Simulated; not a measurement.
# Transmission: Rh chain with one Zn atom in line

The transmission of a Rh chain with one Zn atom in line, at zero bias (PBE). The grey steps count the channels that the perfect lead has open at each energy, the most that could pass. Both spins are treated alike.

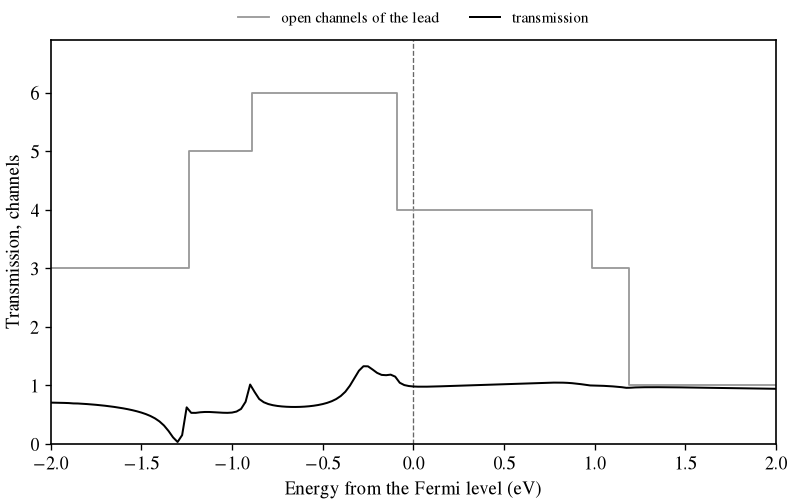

At the Fermi level the lead offers four channels for each spin, of which 0.983 gets through. That makes a conductance of 0.983 G₀ (G₀ = 2e²/h). Within this window the smallest share passes near −1.3 eV: 0.034 of three channels. From 1.2 to 1.8 eV over 95 % of what the lead offers passes. The leads are straight, evenly spaced chains, which a free chain of such atoms needn't be. Between the leads the chain isn't straight: an atom stands 0.5 Å off the axis.

Unless a measurement is named, the values are calculated.

Run time: 2.6 min on 4 threads of Arm Neoverse V1, shared host (SCF and transmission, PBE, ZnRh16, 17 atoms, k-mesh 1×1×2, cutoff 420 eV).
